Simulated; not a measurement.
**triplet SiNH5: levels of theory compared**

Aim: a comparison of 5 runs (U-revPBE/STO-3G, U-wB97X/STO-3G, UB2PLYP/STO-3G, UCAM-B3LYP/STO-3G, UPBE/STO-3G) of triplet SiNH5. 

The results are computed with an electronic-structure code.

49 further runs of the same task are left out: 49 set aside as unsound or not needed.

## 1. Starting point

SiNH5: 7 atoms, total charge 0, spin state triplet. As SMILES of the parent species, `[H][Si]([H])([H])N`. The coordinates come from a GFN2-xTB relaxation. That shape belongs to the parent species and isn't relaxed for this state.

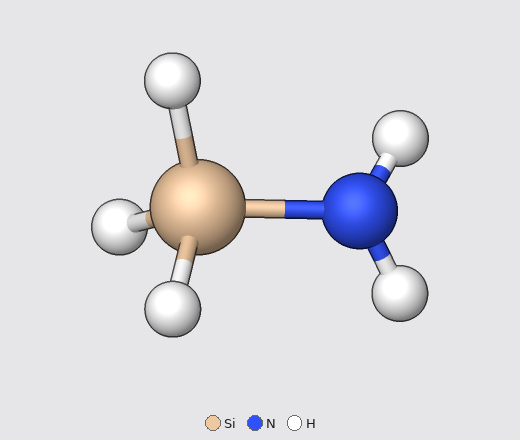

Viewed from a chosen angle; silicon light orange, nitrogen blue, hydrogen white.

## 2. The energy at U-revPBE/STO-3G (run 1)

job.yaml reads:

```yaml
crystal:
  periodic: [false, false, false]
  atoms:
    - {symbol: Si, position_ang: [-0.000690, 0.002380, -0.682990]}
    - {symbol: "N", position_ang: [0.090660, 0.178690, 1.028560]}
    - {symbol: H, position_ang: [0.707680, -0.428190, 1.543790]}
    - {symbol: H, position_ang: [-0.763660, 0.307400, 1.545850]}
    - {symbol: H, position_ang: [1.387750, -0.009920, -1.135540]}
    - {symbol: H, position_ang: [-0.747920, 1.169350, -1.146100]}
    - {symbol: H, position_ang: [-0.673820, -1.219710, -1.153570]}
basis:
  gaussian: {orbitals: STO-3G}
magnetization: {spin_polarized: true, initial_magnetization: 2}
hamiltonian: {xc: {name: revPBE}}
accuracy: high
```

Started as:

```sh
$ dft run job.yaml --threads 1 --pin off --max-ram 2610MiB --events-out events.jsonl --progress --plain --runs-dir runs
```

The log of the run:

```text
Warning: RAYON_NUM_THREADS=1 ignored (pool sized by the plan → 1); use --threads N
Functional definition: revPBE
  name "revPBE"
  parameter kappa = 1.245
  parameter beta = 0.06672455060314922
  exchange = pbe_x(kappa = kappa, mu = beta*pi^2/3)
  correlation = pbe_c(beta = beta)
337 factors; integrals over basis functions are off by at most 8.3e-9 eV
mean field evaluation 1: about -9325.3053 eV, gradient 9.1e0 eV
mean field evaluation 2: about -9325.6437 eV, gradient 7.7e0 eV
mean field evaluation 4: about -9326.1111 eV, gradient 5.8e-1 eV
mean field evaluation 8: about -9326.0677 eV, gradient 2.4e-2 eV
mean field evaluation 16: about -9326.0677 eV, gradient 3.2e-6 eV
mean field -9326.06773656 eV, -342.7266678830 hartree, gradient 6.6e-8 eV, S^2 2.000997; 1 other end points of the search recorded, 0 dependent functions left out
reference -9326.06773898 eV, -342.7266679718 hartree; 14, 12 occupied and 5, 7 virtual orbitals, 337 factors
Total energy: -9326.06773898 eV, -342.7266679718 hartree
```

Wall time 2 s (1 thread of Arm Neoverse V2, shared host); peak memory 0.14 GiB.

## 3. A single-point energy at U-wB97X/STO-3G (run 2)

input.yaml reads:

```yaml
crystal:
  periodic: [false, false, false]
  atoms:
    - {symbol: Si, position_ang: [-0.000690, 0.002380, -0.682990]}
    - {symbol: "N", position_ang: [0.090660, 0.178690, 1.028560]}
    - {symbol: H, position_ang: [0.707680, -0.428190, 1.543790]}
    - {symbol: H, position_ang: [-0.763660, 0.307400, 1.545850]}
    - {symbol: H, position_ang: [1.387750, -0.009920, -1.135540]}
    - {symbol: H, position_ang: [-0.747920, 1.169350, -1.146100]}
    - {symbol: H, position_ang: [-0.673820, -1.219710, -1.153570]}
basis:
  gaussian: {orbitals: STO-3G}
magnetization: {spin_polarized: true, initial_magnetization: 2}
hamiltonian: {xc: {name: wB97X}}
accuracy: high
```

Started as:

```sh
$ dft run input.yaml --threads 1 --pin off --max-ram 2610MiB --events-out events.jsonl --progress --plain --runs-dir runs
```

The log of the run:

```text
Warning: RAYON_NUM_THREADS=1 ignored (pool sized by the plan → 1); use --threads N
Functional definition: wB97X
  name "wB97X"
  parameter omega = 0.3/bohr
  parameter cx = 0.157706
  parameter cx1 = 0.726479
  parameter cx2 = 1.04760
  parameter cx3 = -5.70635
  parameter cx4 = 13.2794
  parameter css1 = -4.33879
  parameter css2 = 18.2308
  parameter css3 = -31.7430
  parameter css4 = 17.2901
  parameter cos1 = 2.37031
  parameter cos2 = -11.3995
  parameter cos3 = 6.58405
  parameter cos4 = -3.78132
  exchange = spin_sum(e_x_unif_sr(omega)*poly(b97_u_x, 1 - cx, cx1, cx2, cx3, cx4)) + cx*exact_x_sr(omega)
      + exact_x_lr(omega)
  correlation = spin_sum(e_c_pw_same_spin*poly(b97_u_same, 1, css1, css2, css3, css4))
      + integral(e_c_pw_opposite_spin*poly(b97_u_opposite, 1, cos1, cos2, cos3, cos4))
337 factors; integrals over basis functions are off by at most 8.3e-9 eV
158 factors; integrals over basis functions are off by at most 8.8e-10 eV
mean field evaluation 1: about -9326.5448 eV, gradient 6.0e0 eV
mean field evaluation 2: about -9327.1129 eV, gradient 2.3e0 eV
mean field evaluation 4: about -9327.3772 eV, gradient 8.4e-1 eV
mean field evaluation 8: about -9327.4056 eV, gradient 4.2e-2 eV
mean field evaluation 16: about -9327.4057 eV, gradient 7.4e-5 eV
mean field -9327.40572863 eV, -342.7758381843 hartree, gradient 7.3e-8 eV, S^2 2.001996; 0 other end points of the search recorded, 0 dependent functions left out
reference -9327.40572689 eV, -342.7758381207 hartree; 14, 12 occupied and 5, 7 virtual orbitals, 337 factors
Total energy: -9327.40572689 eV, -342.7758381207 hartree
```

Wall time 9 s (1 thread of Arm Neoverse V2, shared host); peak memory 0.44 GiB.

## 4. A single-point energy at UB2PLYP/STO-3G (run 3)

Changes to job.yaml since step 2:

```diff
@@ -4,3 +4,3 @@
     - {symbol: Si, position_ang: [-0.000690, 0.002380, -0.682990]}
-    - {symbol: "N", position_ang: [0.090660, 0.178690, 1.028560]}
+    - {symbol: N, position_ang: [0.090660, 0.178690, 1.028560]}
     - {symbol: H, position_ang: [0.707680, -0.428190, 1.543790]}
@@ -13,3 +13,4 @@
 magnetization: {spin_polarized: true, initial_magnetization: 2}
-hamiltonian: {xc: {name: revPBE}}
+hamiltonian: {xc: {name: B2PLYP}}
+correlation: {frozen_orbitals: {H: 0, "N": 1, Si: 5}}
 accuracy: high
```

Started as:

```sh
$ dft run job.yaml --threads 1 --pin off --max-ram 2610MiB --events-out events.jsonl --progress --plain --runs-dir runs
```

The log of the run:

```text
Warning: RAYON_NUM_THREADS=1 ignored (pool sized by the plan → 1); use --threads N
Functional definition: B2PLYP
  name "B2PLYP"
  parameter a = 0.53
  parameter c = 0.27
  exchange = (1 - a)*b88_x + a*exact_x
  correlation = (1 - c)*lyp_c + c*(mp2_os + mp2_ss)
337 factors; integrals over basis functions are off by at most 8.3e-9 eV
mean field evaluation 1: about -9319.3892 eV, gradient 6.3e0 eV
mean field evaluation 2: about -9319.4420 eV, gradient 6.3e0 eV
mean field evaluation 4: about -9320.3137 eV, gradient 1.2e0 eV
mean field evaluation 8: about -9320.4223 eV, gradient 4.9e-2 eV
mean field evaluation 16: about -9320.4223 eV, gradient 4.9e-5 eV
mean field -9320.42233128 eV, -342.5192030654 hartree, gradient 9.0e-8 eV, S^2 2.002509; 0 other end points of the search recorded, 0 dependent functions left out
6 core orbitals not correlated: weight in the atoms' cores, before any rotation towards them, 1.000 or more for the frozen orbitals, at most 0.000 for the correlated occupied ones
reference -9320.42234907 eV, -342.5192037191 hartree; 8, 6 occupied and 5, 7 virtual orbitals, 337 factors
second order -2.57068438 eV of doubles, -0.00000000 eV of singles
Total energy: -9321.11643385 eV, -342.5447108644 hartree
```

Run time: 2.2 s. Hardware: 1 thread of Arm Neoverse V2, shared host; peak memory 0.14 GiB.

Run 4 isn't shown in full; the table further down has it.

## 5. The energy at UPBE/STO-3G (run 5)

Changes to input.yaml since step 3:

```diff
@@ -11,5 +11,9 @@
 basis:
-  gaussian: {orbitals: STO-3G}
-magnetization: {spin_polarized: true, initial_magnetization: 2}
-hamiltonian: {xc: {name: wB97X}}
+  gaussian:
+    orbitals: STO-3G
+magnetization:
+  spin_polarized: true
+  initial_magnetization: 2
+hamiltonian:
+  xc: pbe
 accuracy: high
```

Started as:

```sh
$ dft run input.yaml --threads 1 --pin off --max-ram 2610MiB --events-out events.jsonl --progress --plain --runs-dir runs
```

The log of the run:

```text
Warning: RAYON_NUM_THREADS=1 ignored (pool sized by the plan → 1); use --threads N
Functional definition: PBE
  name "PBE"
  parameter kappa = 0.804
[... 3 set-up lines as earlier in the session ...]
337 factors; integrals over basis functions are off by at most 8.3e-9 eV
mean field evaluation 1: about -9320.8597 eV, gradient 9.0e0 eV
mean field evaluation 2: about -9321.1522 eV, gradient 7.8e0 eV
mean field evaluation 4: about -9321.5989 eV, gradient 8.2e-1 eV
mean field evaluation 8: about -9321.5600 eV, gradient 2.9e-2 eV
mean field evaluation 16: about -9321.5600 eV, gradient 5.3e-6 eV
mean field -9321.56002483 eV, -342.5610125323 hartree, gradient 2.8e-8 eV, S^2 2.000937; 1 other end points of the search recorded, 0 dependent functions left out
reference -9321.56002678 eV, -342.5610126039 hartree; 14, 12 occupied and 5, 7 virtual orbitals, 337 factors
Total energy: -9321.56002678 eV, -342.5610126039 hartree
```

It took 2 s on 1 thread of Arm Neoverse V2, shared host; peak memory 0.14 GiB.

## 6. The series

```
run              level  frozen core orbitals  energy (Eh)   ⟨S²⟩  wall time
  1    U-revPBE/STO-3G                     –  -342.726668  2.001        2 s
  2     U-wB97X/STO-3G                     –  -342.775838  2.002        9 s
  3     UB2PLYP/STO-3G                     6  -342.544711  2.003      2.2 s
  4  UCAM-B3LYP/STO-3G                     –  -342.740485  2.002      2.4 s
  5        UPBE/STO-3G                     –  -342.561013  2.001        2 s
```

## 7. Results

| quantity | value |
| --- | --- |
| run 5: total energy | -342.56101 Eh |
| run 5: ⟨S²⟩ | 2.001 |

In words: Totals of different functionals can't be ranked against each other. In runs 1, 2, 3, 4, 5 the basis is minimal, so the values are rough. All runs together took 18 s, the longest 9 s.
